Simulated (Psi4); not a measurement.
# Single-point calculation, with input and output: SnH2ClO

System: SnH2ClO, multiplicity 2.
Method: MP2/def2-TZVPP, UHF, core potentials def2 (Psi4 1.11).

The geometry comes from this level: PBE0-D4/def2-TZVP.

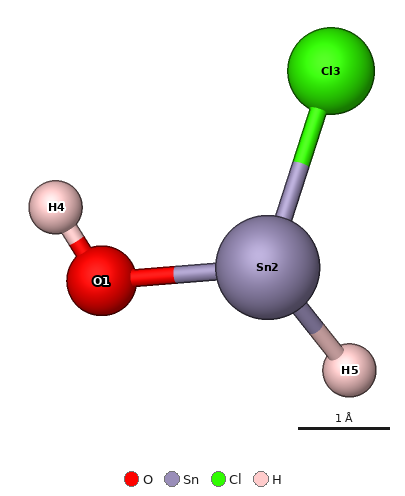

*The structure as given in the input (ball-and-stick view, seen on its broad side; atoms are numbered from 1 in the order of the input). Sticks mark near contacts.*

Results in brief:

- outcome: converged
- total energy: −749.703788 hartree
- SCF energy: −748.967654 hartree
- MP2 energy: −749.703788 hartree
- correlation energy: −0.736134 hartree
- basis functions: 151
- ⟨S²⟩: 0.763
- hardware: 1 thread of AMD EPYC (Zen 3), 16 GiB of memory available, shared host
- wall time: 7.8 s
- peak memory: 0.27 GiB

The input (job.inp):
```
memory 1600 mb

molecule {
  0 2
  O     -1.283600     0.069700    -0.537300
  Sn     0.678700     0.118800    -0.475700
  Cl     1.263300    -1.237700     1.355600
  H     -1.653300    -0.790500    -0.318200
  H      1.044700     1.766200    -0.065800
  symmetry c1
}

set basis def2-TZVPP
set reference uhf
set scf_type df
set num_frozen_docc 10
set orbital_optimizer_package ooo

result, w = energy("mp2", return_wfn=True)
print_variables()
```

Run as:
```bash
psi4 job.inp job.out -n 1
```

Output:
```
Psi4 1.11 release

   => Loading Basis Set <=

    Name: DEF2-TZVPP
    Role: ORBITAL
    Keyword: BASIS

    !!!  WARNING: ECP capability is in beta. Please check occupations closely.  !!!

         ---------------------------------------------------------
                                   SCF
                              UHF Reference
                        1 Threads,   1525 MiB Core
         ---------------------------------------------------------

  ==> Geometry <==

    Molecular point group: c1
    Full point group: C1

    Geometry (in Angstrom), charge = 0, multiplicity = 2:

       Center              X                  Y                   Z               Mass
    ------------   -----------------  -----------------  -----------------  -----------------
         O           -1.887535465930     0.225519844437    -0.429626476549    15.994914619570
         SN           0.074764534070     0.274619844437    -0.368026476549   119.902201630000
         CL           0.659364534070    -1.081880155563     1.463273523451    34.968852682000
         H           -2.257235465930    -0.634680155563    -0.210526476549     1.007825032230
         H            0.440764534070     1.922019844437     0.041873523451     1.007825032230

  Running in c1 symmetry.

  Rotational constants: A =      0.31483  B =      0.09566  C =      0.07503 [cm^-1]
  Rotational constants: A =   9438.31309  B =   2867.91366  C =   2249.39658 [MHz]
  Nuclear repulsion =  175.205929457982222

  Charge       = 0
  Multiplicity = 2
  Electrons    = 49
  Nalpha       = 25
  Nbeta        = 24

  ==> Algorithm <==

  SCF Algorithm Type is DF.
  DIIS enabled.
  MOM disabled.
  Fractional occupation disabled.
  Guess Type is SAD.
  Energy threshold   = 1.00e-08
  Density threshold  = 1.00e-08
  Integral threshold = 1.00e-12

  ==> Primary Basis <==

  Basis Set: DEF2-TZVPP
    Blend: DEF2-TZVPP
    Number of shells: 53
    Number of basis functions: 151
    Number of Cartesian functions: 173
    Spherical Harmonics?: true
    Max angular momentum: 3

  Core potential: DEF2-TZVPP
    Number of shells: 4
    Number of ECP primitives: 18
    Number of ECP core electrons: 28
    Max angular momentum: 3

   => Loading Basis Set <=

    Name: (DEF2-TZVPP AUX)
    Role: JKFIT
    Keyword: DF_BASIS_SCF

  ==> Integral Setup <==

  DFHelper Memory: AOs need 0.081 GiB; user supplied 1.118 GiB.
  SCF_SUBTYPE=INCORE selected. In-core MEM_DF algorithm will be used.
  Using in-core AOs.

  ==> MemDFJK: Density-Fitted J/K Matrices <==

    J tasked:                   Yes
    K tasked:                   Yes
    wK tasked:                   No
    Memory [MiB]:              1144
    Algorithm:                 Core
    Schwarz Cutoff:           1E-12
    Mask sparsity (%):       5.2454
    Fitting Condition:        1E-10

   => Auxiliary Basis Set <=

  Basis Set: (DEF2-TZVPP AUX)
    Blend: DEF2-UNIVERSAL-JKFIT
    Number of shells: 121
    Number of basis functions: 459
    Number of Cartesian functions: 597
    Spherical Harmonics?: true
    Max angular momentum: 5

  Minimum eigenvalue in the overlap matrix is 2.4175616356E-03.
  Reciprocal condition number of the overlap matrix is 4.5005816065E-04.
    Using symmetric orthogonalization.

  ==> Pre-Iterations <==

  SCF Guess: Superposition of Atomic Densities via on-the-fly atomic UHF (no occupation information).

 WARNING: Atomic UHF is not converging! Try casting from a smaller basis or call Rob at CCMST.
   -------------------------
    Irrep   Nso     Nmo
   -------------------------
     A        151     151
   -------------------------
    Total     151     151
   -------------------------

  ==> Iterations <==

                           Total Energy        Delta E     RMS |[F,P]|

   @DF-UHF iter SAD:  -746.92604600652999   -7.46926e+02   0.00000e+00
   @DF-UHF iter   1:  -748.79959682307981   -7.48800e+02   4.35312e-03 ADIIS+DIIS
   @DF-UHF iter   2:  -748.89243848940237   -9.28417e-02   3.11208e-03 EDIIS+DIIS
   @DF-UHF iter   3:  -748.96498142923019   -7.25429e-02   3.76242e-04 ADIIS+DIIS
   @DF-UHF iter   4:  -748.96695119613878   -1.96977e-03   1.41659e-04 ADIIS+DIIS
   @DF-UHF iter   5:  -748.96751749833129   -5.66302e-04   4.80475e-05 DIIS
   @DF-UHF iter   6:  -748.96763203232717   -1.14534e-04   1.86682e-05 DIIS
   @DF-UHF iter   7:  -748.96764732432234   -1.52920e-05   1.00566e-05 DIIS
   @DF-UHF iter   8:  -748.96765251123020   -5.18691e-06   4.66423e-06 DIIS
   @DF-UHF iter   9:  -748.96765391101235   -1.39978e-06   2.41781e-06 DIIS
   @DF-UHF iter  10:  -748.96765432891425   -4.17902e-07   1.16425e-06 DIIS
   @DF-UHF iter  11:  -748.96765442016658   -9.12523e-08   5.13907e-07 DIIS
   @DF-UHF iter  12:  -748.96765443485401   -1.46874e-08   2.49292e-07 DIIS
   @DF-UHF iter  13:  -748.96765443791105   -3.05704e-09   1.20127e-07 DIIS
   @DF-UHF iter  14:  -748.96765443851064   -5.99584e-10   4.72184e-08 DIIS
   @DF-UHF iter  15:  -748.96765443862091   -1.10276e-10   2.17688e-08 DIIS
   @DF-UHF iter  16:  -748.96765443865161   -3.06954e-11   1.17885e-08 DIIS
   @DF-UHF iter  17:  -748.96765443865706   -5.45697e-12   6.18323e-09 Converged
  Energy and wave function converged.

  ==> Post-Iterations <==

   @Spin Contamination Metric:   1.273747639E-02
   @S^2 Expected:                7.500000000E-01
   @S^2 Observed:                7.627374764E-01
   @S   Expected:                5.000000000E-01
   @S   Observed:                5.000000000E-01

    Orbital Energies [Eh]
    ---------------------

    Alpha Occupied:

       1A   -104.816378     2A    -20.556453     3A    -10.544976
       4A     -8.013199     5A     -8.010372     6A     -8.010244
       7A     -5.908029     8A     -4.100033     9A     -4.095846
      10A     -4.093019    11A     -1.392056    12A     -1.368998
      13A     -1.364824    14A     -1.361213    15A     -1.359720
      16A     -1.287305    17A     -1.068494    18A     -0.704957
      19A     -0.616272    20A     -0.534968    21A     -0.514063
      22A     -0.497822    23A     -0.462728    24A     -0.454861
      25A     -0.356608

    Alpha Virtual:

      26A      0.068904    27A      0.075280    28A      0.121413
      29A      0.163916    30A      0.171049    31A      0.201495
      32A      0.228530    33A      0.274031    34A      0.302068
      35A      0.315498    36A      0.346613    37A      0.363671
      38A      0.409330    39A      0.464354    40A      0.520957
      41A      0.538652    42A      0.540124    43A      0.590490
      44A      0.624786    45A      0.640684    46A      0.665108
      47A      0.669873    48A      0.692378    49A      0.697958
      50A      0.709899    51A      0.749400    52A      0.804585
      53A      0.820774    54A      0.850111    55A      0.890680
      56A      0.930143    57A      0.959275    58A      0.976531
      59A      1.021630    60A      1.062822    61A      1.072861
      62A      1.141310    63A      1.163173    64A      1.192872
      65A      1.205967    66A      1.221794    67A      1.252220
      68A      1.269453    69A      1.318591    70A      1.347130
      71A      1.399134    72A      1.459421    73A      1.540170
      74A      1.763523    75A      2.005567    76A      2.075098
      77A      2.084825    78A      2.100125    79A      2.111754
      80A      2.148636    81A      2.190997    82A      2.204427
      83A      2.208165    84A      2.340493    85A      2.393090
      86A      2.398839    87A      2.420292    88A      2.420937
      89A      2.455382    90A      2.471406    91A      2.527488
      92A      2.555582    93A      2.578271    94A      2.584233
      95A      2.627611    96A      2.639471    97A      2.700361
      98A      2.735612    99A      2.778233   100A      2.805324
     101A      2.823273   102A      2.899247   103A      2.996335
     104A      3.045855   105A      3.228917   106A      3.455846
     107A      3.505277   108A      3.526961   109A      3.551680
     110A      3.605253   111A      3.661358   112A      3.701342
     113A      3.746495   114A      3.939934   115A      3.959851
     116A      4.098319   117A      4.109895   118A      4.159879
     119A      4.199530   120A      4.332474   121A      4.404540
     122A      4.589629   123A      4.784310   124A      5.228151
     125A      5.623166   126A      5.635854   127A      5.873681
     128A      5.902836   129A      6.915437   130A      6.956094
     131A      6.975274   132A      7.060345   133A      7.103876
     134A      7.272061   135A      7.642625   136A      7.826112
     137A      8.676097   138A      8.682665   139A      8.752298
     140A      8.766882   141A      8.806249   142A     11.498812
     143A     11.506438   144A     11.677703   145A     25.710146
     146A     36.966916   147A     37.462393   148A     37.572286
     149A     37.678696   150A     45.119071   151A    114.076739

    Beta Occupied:

       1A   -104.815122     2A    -20.551443     3A    -10.543748
       4A     -8.010121     5A     -8.009638     6A     -8.007970
       7A     -5.903010     8A     -4.096127     9A     -4.093462
      10A     -4.090268    11A     -1.386568    12A     -1.365490
      13A     -1.358884    14A     -1.358102    15A     -1.355877
      16A     -1.275063    17A     -1.058928    18A     -0.684011
      19A     -0.592341    20A     -0.501604    21A     -0.494441
      22A     -0.468788    23A     -0.455390    24A     -0.445940

    Beta Virtual:

      25A     -0.013172    26A      0.083716    27A      0.089888
      28A      0.139793    29A      0.171832    30A      0.194766
      31A      0.215144    32A      0.244344    33A      0.292289
      34A      0.324108    35A      0.332386    36A      0.363191
      37A      0.369655    38A      0.422605    39A      0.481701
      40A      0.525895    41A      0.543295    42A      0.550099
      43A      0.594744    44A      0.629882    45A      0.647672
      46A      0.674125    47A      0.681225    48A      0.698905
      49A      0.703388    50A      0.716308    51A      0.757411
      52A      0.813561    53A      0.835644    54A      0.872850
      55A      0.902860    56A      0.937814    57A      0.973591
      58A      0.986817    59A      1.030377    60A      1.070929
      61A      1.087481    62A      1.154338    63A      1.176429
      64A      1.205242    65A      1.218836    66A      1.240555
      67A      1.262440    68A      1.290001    69A      1.332521
      70A      1.356588    71A      1.414291    72A      1.461612
      73A      1.546849    74A      1.773852    75A      2.010395
      76A      2.079677    77A      2.087802    78A      2.102598
      79A      2.115785    80A      2.151797    81A      2.194235
      82A      2.208349    83A      2.211240    84A      2.346395
      85A      2.395981    86A      2.401921    87A      2.421719
      88A      2.422417    89A      2.458702    90A      2.475448
      91A      2.532664    92A      2.559448    93A      2.580963
      94A      2.585703    95A      2.632399    96A      2.644584
      97A      2.703764    98A      2.740927    99A      2.782108
     100A      2.811766   101A      2.827554   102A      2.906970
     103A      3.007470   104A      3.056858   105A      3.234294
     106A      3.460045   107A      3.515264   108A      3.536954
     109A      3.552532   110A      3.609292   111A      3.670513
     112A      3.704295   113A      3.756025   114A      3.941343
     115A      3.969626   116A      4.102494   117A      4.126102
     118A      4.174477   119A      4.209483   120A      4.333564
     121A      4.406017   122A      4.591440   123A      4.794869
     124A      5.229797   125A      5.628518   126A      5.641240
     127A      5.877321   128A      5.906679   129A      6.922100
     130A      6.965251   131A      6.981878   132A      7.065377
     133A      7.106067   134A      7.279197   135A      7.645829
     136A      7.828479   137A      8.676481   138A      8.683136
     139A      8.753350   140A      8.767580   141A      8.807270
     142A     11.500632   143A     11.507132   144A     11.680588
     145A     25.711785   146A     36.967648   147A     37.465938
     148A     37.574369   149A     37.679590   150A     45.121817
     151A    114.076914

    Final Occupation by Irrep:
              A
    DOCC [    24 ]
    SOCC [     1 ]
    NA   [    25 ]
    NB   [    24 ]

  @DF-UHF Final Energy:  -748.96765443865661

   => Energetics <=

    Nuclear Repulsion Energy =            175.2059294579822222
    One-Electron Energy =               -1465.9313924302218766
    Two-Electron Energy =                 541.7578085335831020
    Total Energy =                       -748.9676544386566093

  UHF NO Occupations:
  HONO-2 :   23  A 1.9986732
  HONO-1 :   24  A 1.9959374
  HONO-0 :   25  A 1.0000000
  LUNO+0 :   26  A 0.0040626
  LUNO+1 :   27  A 0.0013268
  LUNO+2 :   28  A 0.0006288
  LUNO+3 :   29  A 0.0001173

Computation Completed

Properties will be evaluated at   0.000000,   0.000000,   0.000000 [a0]

Properties computed using the SCF density matrix

 Multipole Moments:

 ------------------------------------------------------------------------------------
     Multipole            Electronic (a.u.)      Nuclear  (a.u.)        Total (a.u.)
 ------------------------------------------------------------------------------------

 L = 1.  Multiply by 2.5417464519 to convert [e a0] to [Debye]
 Dipole X            :          7.9820008           -7.6774618            0.3045390
 Dipole Y            :         17.5385962          -17.4966484            0.0419477
 Dipole Z            :        -25.6683311           24.8941231           -0.7742079
 Magnitude           :                                                    0.8330075

 ------------------------------------------------------------------------------------

	total time  =          6 seconds =       0.10 minutes

  //>>>>>>>>>>>>>>>>>>>>>>>>>>>>>>>>>>>//
  //               DFMP2               //
  //<<<<<<<<<<<<<<<<<<<<<<<<<<<<<<<<<<<//

   => Loading Basis Set <=

    Name: (DEF2-TZVPP AUX)
    Role: RIFIT
    Keyword: DF_BASIS_MP2

	 --------------------------------------------------------
	                          DF-MP2
	      2nd-Order Density-Fitted Moller-Plesset Theory
	              UMP2 Wavefunction,   1 Threads

	 --------------------------------------------------------

	 --------------------------------------------------------
	                 NBF =   151, NAUX =   443
	 --------------------------------------------------------
	   CLASS    FOCC     OCC    AOCC    AVIR     VIR    FVIR
	   ALPHA      10      25      15     126     126       0
	    BETA      10      24      14     127     127       0
	 --------------------------------------------------------

	-----------------------------------------------------------
	 ==================> DF-MP2 Energies <====================
	-----------------------------------------------------------
	 Reference Energy          =    -748.9676544386566093 [Eh]
	 Singles Energy            =      -0.0000000000000000 [Eh]
	 Same-Spin Energy          =      -0.2141375959534562 [Eh]
	 Opposite-Spin Energy      =      -0.5219963951587172 [Eh]
	 Correlation Energy        =      -0.7361339911121734 [Eh]
	 Total Energy              =    -749.7037884297687924 [Eh]
	-----------------------------------------------------------
	 ================> DF-SCS-MP2 Energies <==================
	-----------------------------------------------------------
	 SCS Same-Spin Scale       =       0.3333333333333333 [-]
	 SCS Opposite-Spin Scale   =       1.2000000000000000 [-]
	 SCS Same-Spin Energy      =      -0.0713791986511521 [Eh]
	 SCS Opposite-Spin Energy  =      -0.6263956741904606 [Eh]
	 SCS Correlation Energy    =      -0.6977748728416127 [Eh]
	 SCS Total Energy          =    -749.6654293114982011 [Eh]
	-----------------------------------------------------------

	total time  =          1 seconds =       0.02 minutes

  Variable Map:
  ----------------------------------------------------------------------------
  "CURRENT CORRELATION ENERGY"           =>      -0.736133991112
  "CURRENT ENERGY"                       =>    -749.703788429769
  "CURRENT REFERENCE ENERGY"             =>    -748.967654438657
  "CUSTOM SCS-MP2 CORRELATION ENERGY"    =>      -0.697774872842
  "CUSTOM SCS-MP2 TOTAL ENERGY"          =>    -749.665429311498
  "HF KINETIC ENERGY"                    =>     618.377885515075
  "HF POTENTIAL ENERGY"                  =>   -1367.345539953732
  "HF TOTAL ENERGY"                      =>    -748.967654438657
  "HF VIRIAL RATIO"                      =>       2.211181175754
  "MP2 CORRELATION ENERGY"               =>      -0.736133991112
  "MP2 DOUBLES ENERGY"                   =>      -0.736133991112
  "MP2 OPPOSITE-SPIN CORRELATION ENERGY" =>      -0.521996395159
  "MP2 SAME-SPIN CORRELATION ENERGY"     =>      -0.214137595953
  "MP2 SINGLES ENERGY"                   =>      -0.000000000000
  "MP2 TOTAL ENERGY"                     =>    -749.703788429769
  "NUCLEAR REPULSION ENERGY"             =>     175.205929457982
  "ONE-ELECTRON ENERGY"                  =>   -1465.931392430222
  "SCF ITERATION ENERGY"                 =>    -748.967654438657
  "SCF ITERATIONS"                       =>      17.000000000000
  "SCF TOTAL ENERGY"                     =>    -748.967654438657
  "SCS-MP2 CORRELATION ENERGY"           =>      -0.697774872842
  "SCS-MP2 TOTAL ENERGY"                 =>    -749.665429311498
  "TWO-ELECTRON ENERGY"                  =>     541.757808533583

  Array Variable Map:
  ----------------------------------------------------------------------------
  "CURRENT DIPOLE"                       =>       0.304539022110 ... -0.774207929354 1 by 3
  "SCF DIPOLE"                           =>       0.304539022110 ... -0.774207929354 1 by 3
  "SCF TOTAL ENERGIES"                   =>    -748.967654438657 ... -748.967654438657 1 by 1

    Psi4 run time: 0:00:06.74
```
